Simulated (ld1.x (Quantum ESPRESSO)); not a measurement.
# Titanium: generating and testing a PAW potential

Task: generate the file, and judge it by its errors in other configurations, its logarithmic derivatives, its ghosts and its cutoff.

The numbers are computed with ld1.x (Quantum ESPRESSO) 7.5 (PBE, scalar-relativistic, spin-unpolarised reference atom).

## (1) The design

The settings as typed:

```
element                 : titanium (Ti, Z = 22)
type                    : PAW
frozen core             : [Ar]
valence charge          : 4
reference configuration : 3d2 4s2 4p0
partial waves           : 4s (bound): rcut 2.45, rcutus 3.40 bohr; 4s channel at 4.75 Ry: rcut 2.45, rcutus 3.40 bohr; 4p (bound, empty): rcut 3.45, rcutus 4.60 bohr; 4p channel at 5.2 Ry: rcut 3.45, rcutus 4.60 bohr; 3d (bound): rcut 2.10, rcutus 2.85 bohr; 3d channel at 1.6 Ry: rcut 2.10, rcutus 2.85 bohr
local potential         : all-electron potential smoothed inside 3.10 bohr (lloc = -1)
core correction         : Bessel-smoothed model core inside 2.75 bohr
augmentation charge     : BESSEL, radius 1.90 bohr
```

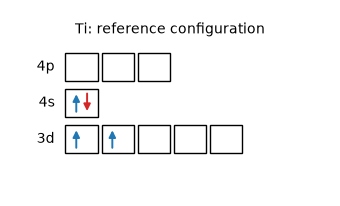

The outer shells as boxes. The arrows follow Hund's rule for the drawing; the calculation itself is spin-unpolarised.

An earlier all-electron run gives the scale for the radii.

All-electron outer shells of the reference configuration (PBE, scalar-relativistic, ld1.x):

| shell | level (eV) | outermost node (bohr) | outermost maximum (bohr) |
| --- | --- | --- | --- |
| 3s | -62.63 | 0.40 | 0.87 |
| 3p | -38.86 | 0.37 | 0.90 |
| 4s | -4.47 | 1.24 | 2.92 |
| 3d | -4.26 | – | 0.98 |
| 4p | -1.47 | 1.39 | 3.80 |

## (2) The generation run

File Ti.in:

```
 &input
   title='Ti', zed=22., rel=1, dft='PBE', iswitch=3,
   config='[Ar] 3d2 4s2 4p0',
   nld=3, rlderiv=5.00, eminld=-2.0, emaxld=5.0, deld=0.02
 /
 &inputp
   pseudotype=3, lpaw=.true., tm=.true., lloc=-1, rcloc=3.10,
   nlcc=.true., new_core_ps=.true., rcore=2.75,
   which_augfun='BESSEL', rmatch_augfun=1.90,
   file_pseudopw='Ti.UPF', file_wfcaegen='ae.wfc', file_wfcncgen='nc.wfc', file_beta='beta', file_chi='chi', file_wfcusgen='us.wfc'
 /
6
4S  1  0   2.00   0.00  2.45  3.40  0.0
4S  1  0   0.00   4.75  2.45  3.40  0.0
4P  2  1   0.00   0.00  3.45  4.60  0.0
4P  2  1   0.00   5.20  3.45  4.60  0.0
3D  3  2   2.00   0.00  2.10  2.85  0.0
3D  3  2   0.00   1.60  2.10  2.85  0.0
 &test
   configts(1)='3d2 4s2 4p0'
 /
```

Command:

```
ld1.x < Ti.in > Ti.out
```

The output, Ti.out (without the banner and most projector matrices):

```text
     Program LD1 v.7.5
     --------------------------- All-electron run ----------------------------

     Ti
     scalar relativistic calculation

     atomic number is 22.00
     dft =PBE   lsd =0 sic =0 latt =0  beta=0.20 tr2=1.0E-14
     Exchange-correlation= PBE
                           (   1   4   3   4   0   0   0)
     mesh =1177 r(mesh) = 100.37945 a.u. xmin = -7.00 dx = 0.01250
     1 Ry =  13.60569312 eV, c = 137.03599908

     n l     nl                  e(Ry)          e(Ha)          e(eV)
     1 0     1S 1( 2.00)      -357.8563      -178.9282     -4868.8833
     2 0     2S 1( 2.00)       -39.4641       -19.7321      -536.9370
     2 1     2P 1( 6.00)       -32.6525       -16.3262      -444.2596
     3 0     3S 1( 2.00)        -4.6035        -2.3017       -62.6334
     3 1     3P 1( 6.00)        -2.8562        -1.4281       -38.8608
     3 2     3D 1( 2.00)        -0.3130        -0.1565        -4.2588
     4 0     4S 1( 2.00)        -0.3283        -0.1641        -4.4667
     4 1     4P 1( 0.00)        -0.1078        -0.0539        -1.4663

     final scf error:  4.4E-15 reached in  24 iterations

     Etot =   -1707.131133 Ry,    -853.565567 Ha,  -23226.702321 eV

     Ekin =    1721.499962 Ry,     860.749981 Ha,   23422.200193 eV
     Encl =   -4058.485530 Ry,   -2029.242765 Ha,  -55218.508665 eV
     Eh   =     713.696309 Ry,     356.848154 Ha,    9710.332963 eV
     Exc  =     -83.841874 Ry,     -41.920937 Ha,   -1140.726812 eV

     normalization and overlap integrals

     s(1S/1S) =  1.000000  <r> =   0.0696  <r2> =    0.0065  r(max) =   0.0455
     s(2S/2S) =  1.000000  <r> =   0.3249  <r2> =    0.1249  r(max) =   0.2682
     s(2P/2P) =  1.000000  <r> =   0.2899  <r2> =    0.1037  r(max) =   0.2196
     s(3S/3S) =  1.000000  <r> =   1.0069  <r2> =    1.1699  r(max) =   0.8685
     s(3P/3P) =  1.000000  <r> =   1.0860  <r2> =    1.3907  r(max) =   0.9016
     s(3D/3D) =  1.000000  <r> =   1.6171  <r2> =    3.5729  r(max) =   0.9841
     s(4S/4S) =  1.000000  <r> =   3.5139  <r2> =   14.2499  r(max) =   2.9196
     s(4P/4P) =  1.000000  <r> =   4.8655  <r2> =   27.9402  r(max) =   3.7960

     ------------------------ End of All-electron run ------------------------

     --------------------- Generating PAW atomic setup --------------------

      Generating local potential from pseudized AE potential:
      Matching radius rcloc =   3.1000

      Local pseudo, rcloc= 3.108 Estimated cut-off energy=     2.47 Ry

      Computing core charge for nlcc:

       r > 2.78 : true rho core
      Core charge pseudized with two Bessel functions
      Integrated core pseudo-charge :   1.29
      Wfc-us  4S rcutus= 3.435  Estimated cut-off energy=     3.96 Ry
      Wfc-us  4S rcutus= 3.435  Estimated cut-off energy=     6.35 Ry
      Wfc-us  4P rcutus= 4.636  Estimated cut-off energy=     3.59 Ry
      Wfc-us  4P rcutus= 4.636  Estimated cut-off energy=     4.87 Ry
      Wfc-us  3D rcutus= 2.883  Estimated cut-off energy=    14.12 Ry
      Wfc-us  3D rcutus= 2.883  Estimated cut-off energy=    13.58 Ry

     Required augmentation: BESSEL   radius:    1.900000
     Suggested rho cutoff for augmentation:  27.25 Ry

     Estimated PAW energy =  -87.098786 Ryd

     The PAW screened D coefficients
     0.49052     1.29867     0.00000     0.00000     0.00000     0.00000
     1.29867     1.13615     0.00000     0.00000     0.00000     0.00000
     0.00000     0.00000     0.10063    -0.72203     0.00000     0.00000
     0.00000     0.00000    -0.72203    -0.77377     0.00000     0.00000
     0.00000     0.00000     0.00000     0.00000    -0.66551     0.17153
     0.00000     0.00000     0.00000     0.00000     0.17153     0.22030

     The PAW descreened D coefficients (US)
     0.03546    -0.47270     0.00000     0.00000     0.00000     0.00000
    -0.47270    -6.21728     0.00000     0.00000     0.00000     0.00000
     0.00000     0.00000    -0.07262     3.21560     0.00000     0.00000
     0.00000     0.00000     3.21560   -24.06163     0.00000     0.00000
     0.00000     0.00000     0.00000     0.00000     1.09746     0.87434
     0.00000     0.00000     0.00000     0.00000     0.87434     0.42528

     ------------------- End of pseudopotential generation -------------------

     [... the all-electron block is printed once more ...]


     Computing logarithmic derivative in   5.02903
     Computing logarithmic derivative in   5.02903
     Computing the partial wave expansion
     R is outside the sphere for l=    0 j= 0.00
     R is outside the sphere for l=    0 j= 0.00
     R is outside the sphere for l=    1 j= 0.00
     R is outside the sphere for l=    1 j= 0.00
     R is outside the sphere for l=    2 j= 0.00
     R is outside the sphere for l=    2 j= 0.00

     ---------------------- Testing the pseudopotential ----------------------

     Ti
     scalar relativistic calculation

     atomic number is 22.00   valence charge is  4.00
     dft = SLA  PW   PBX  PBC   lsd =0 sic =0 latt =0  beta=0.20 tr2=1.0E-14
     mesh =1177 r(mesh) = 100.37945 xmin = -7.00 dx = 0.01250

     n l     nl             e AE (Ry)        e PS (Ry)    De AE-PS (Ry)
     3 2     3D   1( 2.00)       -0.31302       -0.31302        0.00000
     1 0     4S   1( 2.00)       -0.32830       -0.32830        0.00000
     2 1     4P   1( 0.00)       -0.10777       -0.10777        0.00000

     eps = 5.9E-17  iter =  4

     Etot =   -1707.131133 Ry,    -853.565567 Ha,  -23226.702321 eV
     Etotps =   -87.098787 Ry,     -43.549393 Ha,   -1185.039366 eV

     Ekin =      18.064899 Ry,       9.032449 Ha,     245.785465 eV
     Encl =     -27.246079 Ry,     -13.623040 Ha,    -370.701791 eV
     Ehrt =       5.924267 Ry,       2.962134 Ha,      80.603761 eV
     Ecxc =     -83.841873 Ry,     -41.920937 Ha,   -1140.726801 eV
     (Ecc =      -0.730669 Ry,      -0.365335 Ha,      -9.941260 eV)

     ---------------------- End of pseudopotential test ----------------------
```

Run time: 1.4 s. Hardware: 1 thread, shared host. This counts the later configuration tests of the new file too.

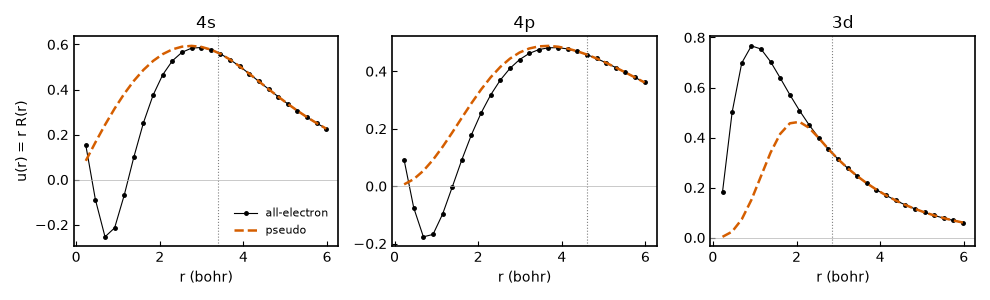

Bound waves of the atom and their pseudo partners (4s, 4p, 3d), with the matching radii dotted. The curves join 26 sampled radii, too few to resolve the innermost nodes.

## (3) Configuration tests

File Ti.test.in:

```
 &input
   title='Ti', zed=22., rel=1, dft='PBE', iswitch=2,
   config='[Ar] 3d2 4s2 4p0'
 /
 &test
   file_pseudo='Ti.UPF', nconf=8,
   configts(1)='3d2 4s2 4p0',
   configts(2)='3d2 4s1 4p0',
   configts(3)='3d2 4s0 4p0',
   configts(4)='3d1 4s0 4p0',
   configts(5)='3d2 4s1 4p1',
   configts(6)='3d1 4s2 4p0',
   configts(7)='3d2 4s1.5 4p0',
   configts(8)='3d3 4s1 4p0'
 /
```

Command:

```
ld1.x < Ti.test.in > Ti.test.out
```

Ti.test.out, the pseudopotential blocks, each with the warnings that came before it:

```text
     ---------------------- Testing the pseudopotential ----------------------

     Ti
     scalar relativistic calculation

     atomic number is 22.00   valence charge is  4.00
     dft =SLA  PW   PBX  PBC   lsd =0 sic =0 latt =0  beta=0.20 tr2=1.0E-14
     mesh =1177 r(mesh) = 100.37945 xmin = -7.00 dx = 0.01250

     n l     nl             e AE (Ry)        e PS (Ry)    De AE-PS (Ry)
     3 2     3D   1( 2.00)       -0.31302       -0.31302        0.00000
     1 0     4S   1( 2.00)       -0.32830       -0.32830        0.00000
     2 1     4P   1( 0.00)       -0.10777       -0.10777        0.00000

     eps = 5.9E-17  iter =  4

     Etot =   -1707.131133 Ry,    -853.565567 Ha,  -23226.702321 eV
     Etotps =   -87.098787 Ry,     -43.549393 Ha,   -1185.039366 eV

     Ekin =      18.064899 Ry,       9.032449 Ha,     245.785465 eV
     Encl =     -27.246079 Ry,     -13.623040 Ha,    -370.701791 eV
     Ehrt =       5.924267 Ry,       2.962134 Ha,      80.603761 eV
     Ecxc =     -83.841873 Ry,     -41.920937 Ha,   -1140.726801 eV
     (Ecc =      -0.730669 Ry,      -0.365335 Ha,      -9.941260 eV)

     ---------------------- End of pseudopotential test ----------------------

     ---------------------- Testing the pseudopotential ----------------------

     Ti
     [...]
     n l     nl             e AE (Ry)        e PS (Ry)    De AE-PS (Ry)
     3 2     3D   1( 2.00)       -0.83550       -0.83332       -0.00218
     1 0     4S   1( 1.00)       -0.76075       -0.76092        0.00017
     2 1     4P   1( 0.00)       -0.48549       -0.47943       -0.00606  !

     eps = 8.8E-17  iter =  9

     Etot =   -1706.591160 Ry,    -853.295580 Ha,  -23219.355616 eV
     Etotps =   -86.558914 Ry,     -43.279457 Ha,   -1177.694025 eV
     dEtot_ae =       0.539973 Ry
     dEtot_ps =       0.539873 Ry,   Delta E=       0.000100 Ry

     [...]
     ---------------------- End of pseudopotential test ----------------------

     ---------------------- Testing the pseudopotential ----------------------

     Ti
     [...]
     n l     nl             e AE (Ry)        e PS (Ry)    De AE-PS (Ry)
     3 2     3D   1( 2.00)       -1.44648       -1.45040        0.00391
     1 0     4S   1( 0.00)       -1.24186       -1.24668        0.00482
     2 1     4P   1( 0.00)       -0.91224       -0.88283       -0.02940  !

     eps = 3.6E-15  iter = 11

     Etot =   -1705.593615 Ry,    -852.796807 Ha,  -23205.783315 eV
     Etotps =   -85.559326 Ry,     -42.779663 Ha,   -1164.093940 eV
     dEtot_ae =       1.537519 Ry
     dEtot_ps =       1.539460 Ry,   Delta E=      -0.001942 Ry

     [...]
     ---------------------- End of pseudopotential test ----------------------

     Warning: n=3, l=2 expected 0 nodes, found 1
     ---------------------- Testing the pseudopotential ----------------------

     Ti
     [...]
     n l     nl             e AE (Ry)        e PS (Ry)    De AE-PS (Ry)
     3 2     3D   1( 1.00)       -2.54976       -2.66038        0.11062  !
     1 0     4S   1( 0.00)       -1.94362       -1.98080        0.03718  !
     2 1     4P   1( 0.00)       -1.53584       -1.41080       -0.12504  !

     eps = 3.0E-15  iter =  5

     Etot =   -1703.612957 Ry,    -851.806478 Ha,  -23178.835093 eV
     Etotps =   -83.529749 Ry,     -41.764874 Ha,   -1136.480128 eV
     dEtot_ae =       3.518176 Ry
     dEtot_ps =       3.569038 Ry,   Delta E=      -0.050862 Ry

     [...]
     ---------------------- End of pseudopotential test ----------------------

     ---------------------- Testing the pseudopotential ----------------------

     Ti
     [...]
     n l     nl             e AE (Ry)        e PS (Ry)    De AE-PS (Ry)
     3 2     3D   1( 2.00)       -0.40319       -0.40617        0.00298
     1 0     4S   1( 1.00)       -0.38394       -0.38555        0.00161
     2 1     4P   1( 1.00)       -0.15248       -0.15333        0.00085

     eps = 8.2E-15  iter = 12

     Etot =   -1706.905068 Ry,    -853.452534 Ha,  -23223.626540 eV
     Etotps =   -86.872429 Ry,     -43.436214 Ha,   -1181.959605 eV
     dEtot_ae =       0.226066 Ry
     dEtot_ps =       0.226358 Ry,   Delta E=      -0.000293 Ry

     [...]
     ---------------------- End of pseudopotential test ----------------------

     ---------------------- Testing the pseudopotential ----------------------

     Ti
     [...]
     n l     nl             e AE (Ry)        e PS (Ry)    De AE-PS (Ry)
     3 2     3D   1( 1.00)       -1.16621       -1.21074        0.04452  !
     1 0     4S   1( 2.00)       -0.87720       -0.88016        0.00296
     2 1     4P   1( 0.00)       -0.56807       -0.54452       -0.02355  !

     eps = 4.0E-15  iter =  9

     Etot =   -1706.414923 Ry,    -853.207461 Ha,  -23216.957777 eV
     Etotps =   -86.365610 Ry,     -43.182805 Ha,   -1175.063991 eV
     dEtot_ae =       0.716211 Ry
     dEtot_ps =       0.733177 Ry,   Delta E=      -0.016966 Ry

     [...]
     ---------------------- End of pseudopotential test ----------------------

     ---------------------- Testing the pseudopotential ----------------------

     Ti
     [...]
     n l     nl             e AE (Ry)        e PS (Ry)    De AE-PS (Ry)
     3 2     3D   1( 2.00)       -0.56216       -0.56058       -0.00158
     1 0     4S   1( 1.50)       -0.53778       -0.53752       -0.00025
     2 1     4P   1( 0.00)       -0.28871       -0.28718       -0.00153

     eps = 3.3E-16  iter =  9

     Etot =   -1706.915276 Ry,    -853.457638 Ha,  -23223.765429 eV
     Etotps =   -86.882989 Ry,     -43.441495 Ha,   -1182.103291 eV
     dEtot_ae =       0.215858 Ry
     dEtot_ps =       0.215798 Ry,   Delta E=       0.000060 Ry

     [...]
     ---------------------- End of pseudopotential test ----------------------

     ---------------------- Testing the pseudopotential ----------------------

     Ti
     [...]
     n l     nl             e AE (Ry)        e PS (Ry)    De AE-PS (Ry)
     3 2     3D   1( 3.00)       -0.14076       -0.13649       -0.00427
     1 0     4S   1( 1.00)       -0.27407       -0.27886        0.00479
     2 1     4P   1( 0.00)       -0.08211       -0.08415        0.00204

     eps = 2.6E-15  iter = 11

     Etot =   -1707.049855 Ry,    -853.524927 Ha,  -23225.596471 eV
     Etotps =   -87.011185 Ry,     -43.505593 Ha,   -1183.847488 eV
     dEtot_ae =       0.081278 Ry
     dEtot_ps =       0.087601 Ry,   Delta E=      -0.006323 Ry

     [...]
     ---------------------- End of pseudopotential test ----------------------
```

Energies count from the reference configuration 3d2 4s2 4p0; the error is all-electron less pseudo. A star marks tests that logged a warning.

```csv
valence configuration,charge,ΔE all-electron (eV),error AE − PS (meV)
3d2 4s1 4p0,+1,7.347,+1.4
3d2 4s0 4p0,+2,20.919,-26
3d1 4s0 4p0 *,+3,47.867,-692
3d2 4s1 4p1,0,3.076,-4.0
3d1 4s2 4p0,+1,9.745,-231
3d2 4s1.5 4p0,+0.5,2.937,+0.8
3d3 4s1 4p0,0,1.106,-86
```

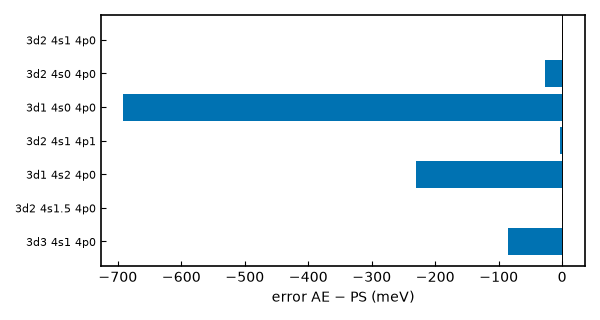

Error of the potential in each test configuration.

## (4) Logarithmic derivatives

Taken from the files of the generation run. The phase is arctan(r·u′/u) with u = r·R, unwrapped, with energies in Ry. A pole is an energy at which the radial function vanishes at the test radius. The pseudo phase is shifted by a multiple of π to meet the all-electron one at the reference energy. Levels narrower than the energy grid can be missing from the poles. Left out: p, where the overlap operator is not positive , so their phases aren't trusted. The last column is the largest difference on the grid between −1 and +1 Ry.

| channel | radius (bohr) | reference (Ry) | poles AE | poles PS | window around the reference with phases within 0.05 rad (Ry) | largest difference near zero (rad) |
| --- | --- | --- | --- | --- | --- | --- |
| s | 5.03 | -0.33 | -0.17, 1.65, 4.54 | -0.17, 1.48, 4.54 | below 0.3 | 0.523 |
| d | 5.03 | -0.31 | -0.30, 0.91, 2.90 | -0.30, 0.92, 3.04 | below 0.2 | 0.064 |

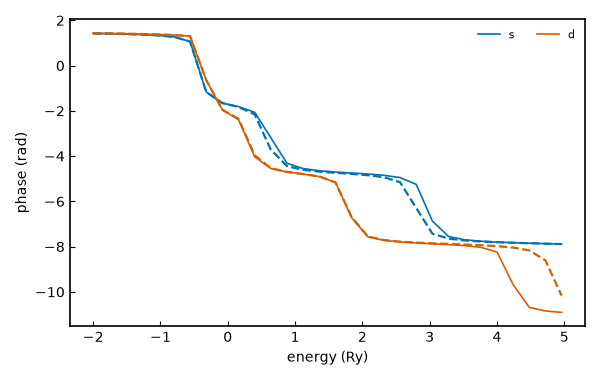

All-electron (solid) and pseudo (dashed) phases against energy.

## (5) Plane-wave convergence, by spherical Bessel functions

A separate test, outside the generator: the pseudo-atom's Hamiltonian at the reference potential is diagonalised in spherical Bessel functions j_l(qr) that vanish at 20 bohr, with q² up to the cutoff.

No cutoffs are read. The overlap operator is not positive in p (lowest eigenvalue -0.015), so the test is not defined there. The ghost test is not conclusive.

## (6) Outcome

| quantity | value |
| --- | --- |
| cutoffs | not determined |
| bound ghosts | not determined |
| largest test error (AE − PS) | -692 meV, for 3d1 4s0 4p0 (this test logged a warning) |
| largest phase difference near zero energy, channels read | 0.523 rad |
| lowest eigenvalue of the overlap (Bessel basis) | -0.015 (p) |

The overlap operator is not positive definite in p, so a plane-wave run would break down once the basis is large enough. The worst unpolarised test, 3d1 4s0 4p0, is off by 692 meV on 47.9 eV; by total energies transferability rates as poor. That test lies far up in energy; among those under 40 eV, nearer to bonding, the largest error is 231 meV. No cutoffs are read. Ghosts could not be judged. Of the channels read, s scatters worst near zero energy, by up to 0.52 rad. These are tests on the free atom; a crystal test is still owed.
